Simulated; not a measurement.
# States layer by layer in 1T-PtTe₂ monolayer

The density of states of 1T-PtTe₂ monolayer, projected onto the atoms of each layer (PBE-D3(BJ), 12 × 12 k-points in the plane). Symbols along the top name the layers, the dashed line is the valence edge. The brightest or darkest 1 % of values share one colour.

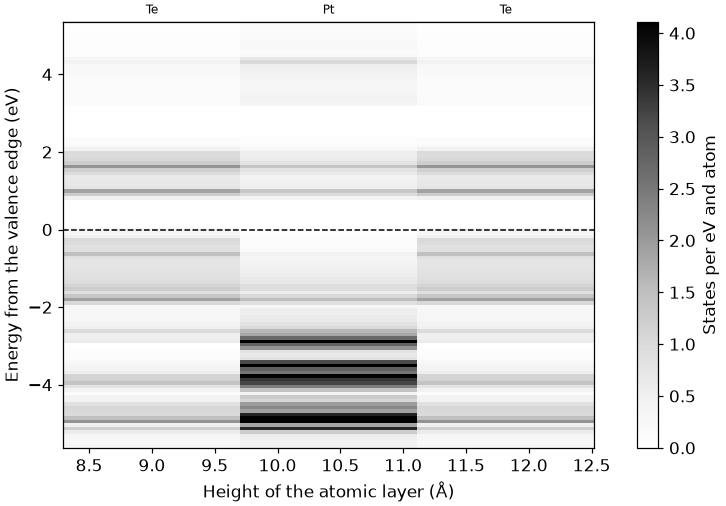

On this mesh of k-points the gap is 0.66 eV, and no layer has states in it. In the top 1 eV of the valence band the Te layers at 9.0 and 11.8 Å have the most states per atom (0.79 per eV), in the lowest 1 eV of the conduction band the Te layers at 9.0 and 11.8 Å (0.90). Spin–orbit coupling is left out. Whether such a sheet can be made isn't tested here.

Values given without a source come from calculations.

Cost of the run (SCF, bands and DOS, PBE-D3(BJ), Te2Pt, 3 atoms, k-mesh 12×12×1, cutoff 420 eV): 19 s of wall time on 2 threads of Arm Neoverse V1, shared host.
